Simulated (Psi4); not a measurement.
## Run report: C2H3S, energy and gradient calculation

- system: C2H3S, multiplicity 4
- method: M06-2X/aug-cc-pVDZ, UKS (Psi4 1.11)

The geometry is that of the parent species in another charge or spin state. The geometry comes from this level: GFN2-xTB.

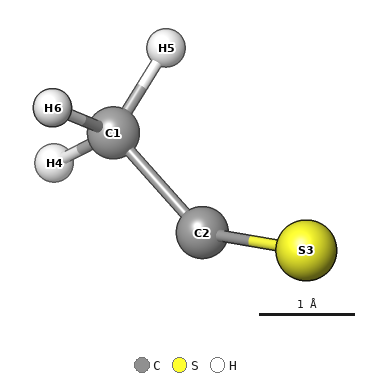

Figure 1. The input geometry (ball-and-stick view, seen at a tilt; atoms are numbered from 1 in the order of the input). Bond lengths as drawn: C–C 1.46 Å, C–H 1.09 Å and C–S 1.57 Å.

### Key numbers

```json
{"quantity": "outcome", "value": "converged"}
{"quantity": "total energy", "value": "−475.950233 hartree"}
{"quantity": "basis functions", "value": "100"}
{"quantity": "largest force", "value": "7.148 eV/Å"}
{"quantity": "⟨S²⟩", "value": "3.761"}
{"quantity": "dipole moment", "value": "1.10 D"}
{"quantity": "hardware", "value": "1 thread of Intel Xeon @ 2.90GHz (Ice Lake), 192 GiB of memory available, shared host"}
{"quantity": "wall time", "value": "2.5 min"}
{"quantity": "peak memory", "value": "0.83 GiB"}
```

### The input (calc.py)
```python
import psi4

psi4.set_memory(1600000000)
psi4.set_num_threads(1)
psi4.set_output_file('run.log', False)

with open('c2h3s.xyz') as f:
    atoms = ''.join(f.readlines()[2:])
geom = psi4.geometry('0 4\n' + atoms + 'symmetry c1\nno_reorient\nno_com')

options = {'basis': 'aug-cc-pVDZ', 'reference': 'uks', 'puream': True, 'e_convergence': 1e-09, 'd_convergence': 1e-08, 'scf_type': 'pk', 'dft_radial_points': 99, 'dft_spherical_points': 590, 'maxiter': 200}
psi4.set_options(options)

result, w = psi4.gradient('M06-2X', return_wfn=True)
print('gradient / Eh bohr^-1')
print(result.np.round(6))
print(f'energy = {w.energy():.10f} Eh')
for k, v in sorted(psi4.core.scalar_variables().items()):
    print(f'{k:45s} {v:18.10f}')
```

### File c2h3s.xyz
```
6
C2H3S
C     -0.346380     0.309820    -0.233500
C      0.206870    -0.890160     0.383440
S      1.579630    -1.298300     1.037820
H     -1.386870     0.160740    -0.523040
H      0.233690     0.564840    -1.123230
H     -0.286940     1.153060     0.458510
```

Run as:
```bash
python calc.py
```

### What the program printed
```
:17:50:54,34 INFO     [psi4.driver.task_planner:259] PLANNING Atomic:  keywords={'DFT_RADIAL_POINTS': 99, 'DFT_SPHERICAL_POINTS': 590, 'D_CONVERGENCE': 1e-08, 'E_CONVERGENCE': 1e-09, 'MAXITER': 200, 'PUREAM': 1, 'REFERENCE': 'UKS', 'SCF_TYPE': 'PK', 'function_kwargs': {}}
:17:50:54,36 INFO     [psi4.driver.driver:644] Compute gradient(): method=m06-2x, basis=aug-cc-pvdz, molecule=default, nre=85.23647657997417
 [ 0.12878722 -0.01133618  0.05104769]
 [-0.11907142  0.02683247 -0.05386561]
 [ 0.00464846  0.00251933  0.00014337]
 [-0.0001203  -0.00509301  0.00885995]
 [ 0.00359309 -0.00855052 -0.00312313]]

    h
    h
    h

    -----------------------------------------------------------------------

    Memory:     1.5 GiB
    Threads:    1
                ecpint, einsums, f̶o̶r̶t̶e̶, gauxc, gcp, g̶d̶m̶a̶, geometric, g̶p̶u̶_̶d̶f̶c̶c̶,
                i̶n̶t̶e̶g̶r̶a̶t̶o̶r̶x̶x̶, i̶p̶i̶, libefp, m̶d̶i̶, m̶p̶2̶d̶, m̶r̶c̶c̶, ooo,
                o̶p̶e̶n̶f̶e̶r̶m̶i̶o̶n̶p̶s̶i̶4̶, pcmsolver, p̶s̶i̶4̶f̶o̶c̶k̶c̶i̶, p̶s̶i̶x̶a̶s̶,
                p̶y̶e̶i̶n̶s̶u̶m̶s̶, r̶e̶s̶p̶, s̶i̶m̶i̶n̶t̶, s̶n̶s̶m̶p̶2̶,
                v̶2̶r̶d̶m̶_̶c̶a̶s̶s̶c̶f̶

gradient() will perform analytic gradient computation.

   => Loading Basis Set <=

    Name: AUG-CC-PVDZ
    Role: ORBITAL
    Keyword: BASIS

         ---------------------------------------------------------
                                   SCF
                              UKS Reference
                        1 Threads,   1525 MiB Core
         ---------------------------------------------------------

  ==> Geometry <==

    Molecular point group: c1
    Full point group: C1

    Geometry (in Angstrom), charge = 0, multiplicity = 4:

       Center              X                  Y                   Z               Mass
    ------------   -----------------  -----------------  -----------------  -----------------
         C           -0.346380000000     0.309820000000    -0.233500000000    12.000000000000
         C            0.206870000000    -0.890160000000     0.383440000000    12.000000000000
         S            1.579630000000    -1.298300000000     1.037820000000    31.972071174400
         H           -1.386870000000     0.160740000000    -0.523040000000     1.007825032230
         H            0.233690000000     0.564840000000    -1.123230000000     1.007825032230
         H           -0.286940000000     1.153060000000     0.458510000000     1.007825032230

  Running in c1 symmetry.

  Rotational constants: A =      2.57358  B =      0.09178  C =      0.09010 [cm^-1]
  Rotational constants: A =  77154.10253  B =   2751.37750  C =   2701.27020 [MHz]
  Nuclear repulsion =   85.236476579974166

  Charge       = 0
  Multiplicity = 4
  Electrons    = 31
  Nalpha       = 17
  Nbeta        = 14

  ==> Algorithm <==

  SCF Algorithm Type is PK.
  DIIS enabled.
  MOM disabled.
  Fractional occupation disabled.
  Guess Type is SAD.
  Energy threshold   = 1.00e-09
  Density threshold  = 1.00e-08
  Integral threshold = 1.00e-12

  ==> Primary Basis <==

  Basis Set: AUG-CC-PVDZ
    Blend: AUG-CC-PVDZ
    Number of shells: 44
    Number of basis functions: 100
    Number of Cartesian functions: 106
    Spherical Harmonics?: true
    Max angular momentum: 2

  ==> DFT Potential <==

   => LibXC <=

    Version 7.1.2

   => Composite Functional: M06-2X <=

    Deriv               =              1
    GGA                 =           TRUE
    Meta                =           TRUE

    Exchange Hybrid     =           TRUE
    MP2 Hybrid          =          FALSE

   => Exchange Functionals <=

    1.0000   XC_HYB_MGGA_X_M06_2X

   => Exact (HF) Exchange <=

    0.5400               HF

   => Correlation Functionals <=

    1.0000   XC_MGGA_C_M06_2X

   => LibXC Density Thresholds  <==

    XC_MGGA_C_M06_2X:  1.00E-12
    XC_HYB_MGGA_X_M06_2X:  1.00E-15

   => Molecular Quadrature <=

    Radial Scheme          =       TREUTLER
    Pruning Scheme         =           NONE
    Nuclear Scheme         =       TREUTLER

    Blocking Scheme        =         OCTREE
    BS radius alpha        =              1
    Pruning alpha          =              1
    Radial Points          =             99
    Spherical Points       =            590
    Total Points           =         337366
    Total Blocks           =           2485
    Max Points             =            256
    Max Functions          =            100
    Weights Tolerance      =       1.00E-15

  ==> Integral Setup <==

  Using in-core PK algorithm.
   Calculation information:
      Number of atoms:                   6
      Number of AO shells:              44
      Number of primitives:            124
      Number of atomic orbitals:       106
      Number of basis functions:       100

      Integral cutoff                 1.00e-12
      Number of threads:                 1

  Performing in-core PK
  Using 25507550 doubles for integral storage.
  We computed 490300 shell quartets total.
  Whereas there are 490545 unique shell quartets.

  ==> DiskJK: Disk-Based J/K Matrices <==

    J tasked:                  Yes
    K tasked:                  Yes
    wK tasked:                  No
    Memory [MiB]:              762
    Schwarz Cutoff:          1E-12

  Cached 14.3% of DFT collocation blocks in 0.328 [GiB].

  Minimum eigenvalue in the overlap matrix is 1.6823311982E-04.
  Reciprocal condition number of the overlap matrix is 1.7663067285E-05.
    Using symmetric orthogonalization.

  ==> Pre-Iterations <==

  SCF Guess: Superposition of Atomic Densities via on-the-fly atomic UHF (no occupation information).

   -------------------------
    Irrep   Nso     Nmo
   -------------------------
     A        100     100
   -------------------------
    Total     100     100
   -------------------------

  ==> Iterations <==

                        Total Energy        Delta E     RMS |[F,P]|

   @UKS iter SAD:  -475.60926366483426   -4.75609e+02   0.00000e+00
   @UKS iter   1:  -475.70266882176907   -9.34052e-02   6.47729e-03 ADIIS/DIIS
   @UKS iter   2:  -475.64867931910646    5.39895e-02   7.07963e-03 ADIIS/DIIS
   @UKS iter   3:  -475.94485505345665   -2.96176e-01   5.96878e-04 ADIIS/DIIS
   @UKS iter   4:  -475.94860772154090   -3.75267e-03   3.62407e-04 ADIIS/DIIS
   @UKS iter   5:  -475.94980463825232   -1.19692e-03   1.11881e-04 ADIIS/DIIS
   @UKS iter   6:  -475.95011584024530   -3.11202e-04   6.12567e-05 DIIS
   @UKS iter   7:  -475.95021510222716   -9.92620e-05   1.93667e-05 DIIS
   @UKS iter   8:  -475.95022891618834   -1.38140e-05   8.28958e-06 DIIS
   @UKS iter   9:  -475.95023233217233   -3.41598e-06   3.11182e-06 DIIS
   @UKS iter  10:  -475.95023286045307   -5.28281e-07   1.20314e-06 DIIS
   @UKS iter  11:  -475.95023290877492   -4.83219e-08   3.99523e-07 DIIS
   @UKS iter  12:  -475.95023291384672   -5.07180e-09   1.80791e-07 DIIS
   @UKS iter  13:  -475.95023291662289   -2.77618e-09   1.50301e-07 DIIS
   @UKS iter  14:  -475.95023291892278   -2.29988e-09   1.44018e-07 DIIS
   @UKS iter  15:  -475.95023292333360   -4.41082e-09   1.35371e-07 DIIS
   @UKS iter  16:  -475.95023293603947   -1.27059e-08   1.03007e-07 DIIS
   @UKS iter  17:  -475.95023295115220   -1.51127e-08   3.51115e-08 DIIS
   @UKS iter  18:  -475.95023295195494   -8.02743e-10   1.22877e-08 DIIS
   @UKS iter  19:  -475.95023295198968   -3.47313e-11   4.55539e-09 DIIS
  Energy and wave function converged.

  ==> Post-Iterations <==

   Electrons on quadrature grid:
      Nalpha   =   17.0000001332 ; deviation = 1.332e-07
      Nbeta    =   14.0000000380 ; deviation = 3.801e-08
      Ntotal   =   31.0000001712 ; deviation = 1.712e-07

   @Spin Contamination Metric:   1.091410549E-02
   @S^2 Expected:                3.750000000E+00
   @S^2 Observed:                3.760914105E+00
   @S   Expected:                1.500000000E+00
   @S   Observed:                1.500000000E+00

    Orbital Energies [Eh]
    ---------------------

    Alpha Occupied:

       1A    -89.970232     2A    -10.577899     3A    -10.563704
       4A     -8.310941     5A     -6.238870     6A     -6.226866
       7A     -6.223815     8A     -0.950592     9A     -0.832181
      10A     -0.618642    11A     -0.521783    12A     -0.513651
      13A     -0.490590    14A     -0.420333    15A     -0.403660
      16A     -0.268159    17A     -0.208819

    Alpha Virtual:

      18A     -0.002628    19A      0.020582    20A      0.022208
      21A      0.026962    22A      0.042434    23A      0.081909
      24A      0.088342    25A      0.090106    26A      0.102844
      27A      0.107151    28A      0.118896    29A      0.124907
      30A      0.129238    31A      0.168719    32A      0.187903
      33A      0.191077    34A      0.203172    35A      0.236996
      36A      0.244170    37A      0.266402    38A      0.283691
      39A      0.314815    40A      0.333723    41A      0.351538
      42A      0.363217    43A      0.377923    44A      0.390801
      45A      0.394853    46A      0.436037    47A      0.444202
      48A      0.476787    49A      0.482829    50A      0.497066
      51A      0.523702    52A      0.528289    53A      0.531909
      54A      0.564870    55A      0.570838    56A      0.580787
      57A      0.612683    58A      0.641489    59A      0.658086
      60A      0.661846    61A      0.693814    62A      0.763332
      63A      0.776294    64A      0.800732    65A      0.854179
      66A      0.877838    67A      0.893463    68A      0.905906
      69A      0.927043    70A      0.954764    71A      0.962373
      72A      1.022757    73A      1.039370    74A      1.089348
      75A      1.147276    76A      1.196908    77A      1.207859
      78A      1.312337    79A      1.470592    80A      1.506689
      81A      1.511106    82A      1.561713    83A      1.588434
      84A      1.665745    85A      1.708863    86A      1.719301
      87A      1.839603    88A      1.936491    89A      1.944297
      90A      1.996613    91A      2.016322    92A      2.020371
      93A      2.040475    94A      2.174279    95A      2.358323
      96A      2.411645    97A      2.538746    98A      2.603367
      99A      2.644526   100A      2.649311

    Beta Occupied:

       1A    -89.959867     2A    -10.563829     3A    -10.562028
       4A     -8.307537     5A     -6.223706     6A     -6.215874
       7A     -6.215065     8A     -0.889969     9A     -0.804196
      10A     -0.555429    11A     -0.488812    12A     -0.488238
      13A     -0.448573    14A     -0.345169

    Beta Virtual:

      15A     -0.167637    16A     -0.027761    17A      0.009430
      18A      0.016776    19A      0.029597    20A      0.034476
      21A      0.035131    22A      0.053721    23A      0.076020
      24A      0.083642    25A      0.087635    26A      0.106952
      27A      0.108746    28A      0.119790    29A      0.131411
      30A      0.137109    31A      0.175885    32A      0.189243
      33A      0.190590    34A      0.215170    35A      0.232821
      36A      0.248220    37A      0.264991    38A      0.287624
      39A      0.326340    40A      0.336950    41A      0.352772
      42A      0.358511    43A      0.383050    44A      0.392350
      45A      0.395304    46A      0.404575    47A      0.419735
      48A      0.469774    49A      0.475035    50A      0.482888
      51A      0.498934    52A      0.515101    53A      0.522466
      54A      0.548163    55A      0.557427    56A      0.566204
      57A      0.602059    58A      0.623384    59A      0.641212
      60A      0.653349    61A      0.690722    62A      0.739426
      63A      0.766615    64A      0.787316    65A      0.852995
      66A      0.873377    67A      0.916117    68A      0.918293
      69A      0.932293    70A      0.968982    71A      0.976171
      72A      1.017629    73A      1.043556    74A      1.088268
      75A      1.163581    76A      1.199999    77A      1.207492
      78A      1.319066    79A      1.472173    80A      1.529614
      81A      1.537163    82A      1.586293    83A      1.599469
      84A      1.662833    85A      1.716679    86A      1.728209
      87A      1.859425    88A      1.948436    89A      1.950553
      90A      2.002624    91A      2.018270    92A      2.021542
      93A      2.053042    94A      2.186689    95A      2.363088
      96A      2.415338    97A      2.544166    98A      2.627664
      99A      2.648049   100A      2.656529

    Final Occupation by Irrep:
              A
    DOCC [    14 ]
    SOCC [     3 ]
    NA   [    17 ]
    NB   [    14 ]

  @UKS Final Energy:  -475.95023295198968

   => Energetics <=

    Nuclear Repulsion Energy =             85.2364765799741662
    One-Electron Energy =                -822.3856464963030248
    Two-Electron Energy =                 279.0886617873729278
    DFT Exchange-Correlation Energy =     -17.8897248230336956
    Empirical Dispersion Energy =           0.0000000000000000
    VV10 Nonlocal Energy =                  0.0000000000000000
    Total Energy =                       -475.9502329519896762

  UHF NO Occupations:
  HONO-2 :   15  A 1.0000000
  HONO-1 :   16  A 1.0000000
  HONO-0 :   17  A 1.0000000
  LUNO+0 :   18  A 0.0020252
  LUNO+1 :   19  A 0.0015216
  LUNO+2 :   20  A 0.0009004
  LUNO+3 :   21  A 0.0005552

Computation Completed

Properties will be evaluated at   0.000000,   0.000000,   0.000000 [a0]

Properties computed using the SCF density matrix

 Multipole Moments:

 ------------------------------------------------------------------------------------
     Multipole            Electronic (a.u.)      Nuclear  (a.u.)        Total (a.u.)
 ------------------------------------------------------------------------------------

 L = 1.  Multiply by 2.5417464519 to convert [e a0] to [Debye]
 Dipole X            :        -43.7002552           43.4578427           -0.2424125
 Dipole Y            :         42.5881071          -42.2848897            0.3032174
 Dipole Z            :        -31.0297845           30.8346612           -0.1951233
 Magnitude           :                                                    0.4344856

 ------------------------------------------------------------------------------------

	total time  =        130 seconds =       2.17 minutes

         ------------------------------------------------------------
                                   SCF GRAD
         ------------------------------------------------------------

  ==> Geometry <==

    Molecular point group: c1
    Full point group: C1

    Geometry (in Angstrom), charge = 0, multiplicity = 4:

       Center              X                  Y                   Z               Mass
    ------------   -----------------  -----------------  -----------------  -----------------
         C           -0.346380000000     0.309820000000    -0.233500000000    12.000000000000
         C            0.206870000000    -0.890160000000     0.383440000000    12.000000000000
         S            1.579630000000    -1.298300000000     1.037820000000    31.972071174400
         H           -1.386870000000     0.160740000000    -0.523040000000     1.007825032230
         H            0.233690000000     0.564840000000    -1.123230000000     1.007825032230
         H           -0.286940000000     1.153060000000     0.458510000000     1.007825032230

  Nuclear repulsion =   85.236476579974166

  ==> Basis Set <==

  Basis Set: AUG-CC-PVDZ
    Blend: AUG-CC-PVDZ
    Number of shells: 44
    Number of basis functions: 100
    Number of Cartesian functions: 106
    Spherical Harmonics?: true
    Max angular momentum: 2

  ==> DirectJKGrad: Integral-Direct SCF Gradients <==

    Gradient:                    1
    J tasked:                  Yes
    K tasked:                  Yes
    wK tasked:                  No
    Integrals threads:           1
    Schwarz Cutoff:          1E-12

  ==> DFT Potential <==

   => LibXC <=

    Version 7.1.2

   => Composite Functional: M06-2X <=

    Deriv               =              1
    GGA                 =           TRUE
    Meta                =           TRUE

    Exchange Hybrid     =           TRUE
    MP2 Hybrid          =          FALSE

   => Exchange Functionals <=

    1.0000   XC_HYB_MGGA_X_M06_2X

   => Exact (HF) Exchange <=

    0.5400               HF

   => Correlation Functionals <=

    1.0000   XC_MGGA_C_M06_2X

   => LibXC Density Thresholds  <==

    XC_MGGA_C_M06_2X:  1.00E-12
    XC_HYB_MGGA_X_M06_2X:  1.00E-15

   => Molecular Quadrature <=

    Radial Scheme          =       TREUTLER
    Pruning Scheme         =           NONE
    Nuclear Scheme         =       TREUTLER

    Blocking Scheme        =         OCTREE
    BS radius alpha        =              1
    Pruning alpha          =              1
    Radial Points          =             99
    Spherical Points       =            590
    Total Points           =         337366
    Total Blocks           =           2485
    Max Points             =            256
    Max Functions          =            100
    Weights Tolerance      =       1.00E-15

  -Total Gradient:
     Atom            X                  Y                   Z
    ------   -----------------  -----------------  -----------------
       1       -0.017739126883    -0.004422355948    -0.003008573303
       2        0.128787216604    -0.011336182275     0.051047686148
       3       -0.119071415491     0.026832466349    -0.053865613128
       4        0.004648463132     0.002519332728     0.000143372938
       5       -0.000120301728    -0.005093005643     0.008859948267
       6        0.003593093538    -0.008550516668    -0.003123133386

	total time  =         18 seconds =       0.30 minutes
```

### Standard output
```
gradient / Eh bohr^-1
[[-1.77390e-02 -4.42200e-03 -3.00900e-03]
 [ 1.28787e-01 -1.13360e-02  5.10480e-02]
 [-1.19071e-01  2.68320e-02 -5.38660e-02]
 [ 4.64800e-03  2.51900e-03  1.43000e-04]
 [-1.20000e-04 -5.09300e-03  8.86000e-03]
 [ 3.59300e-03 -8.55100e-03 -3.12300e-03]]
energy = -475.9502329520 Eh
CURRENT ENERGY                                   -475.9502329520
CURRENT REFERENCE ENERGY                         -475.9502329520
DD SOLVATION ENERGY                                 0.0000000000
DFT FUNCTIONAL TOTAL ENERGY                      -475.9502329520
DFT TOTAL ENERGY                                 -475.9502329520
DFT VV10 ENERGY                                     0.0000000000
DFT XC ENERGY                                     -17.8897248230
GRID ELECTRONS ALPHA                               17.0000001332
GRID ELECTRONS BETA                                14.0000000380
GRID ELECTRONS TOTAL                               31.0000001712
NUCLEAR REPULSION ENERGY                           85.2364765800
ONE-ELECTRON ENERGY                              -822.3856464963
PCM POLARIZATION ENERGY                             0.0000000000
PE ENERGY                                           0.0000000000
SCF ITERATION ENERGY                             -475.9502329520
SCF ITERATIONS                                     19.0000000000
SCF TOTAL ENERGY                                 -475.9502329520
TWO-ELECTRON ENERGY                               279.0886617874
XC GRID RADIAL POINTS                              99.0000000000
XC GRID SPHERICAL POINTS                          590.0000000000
XC GRID TOTAL POINTS                           337366.0000000000
```
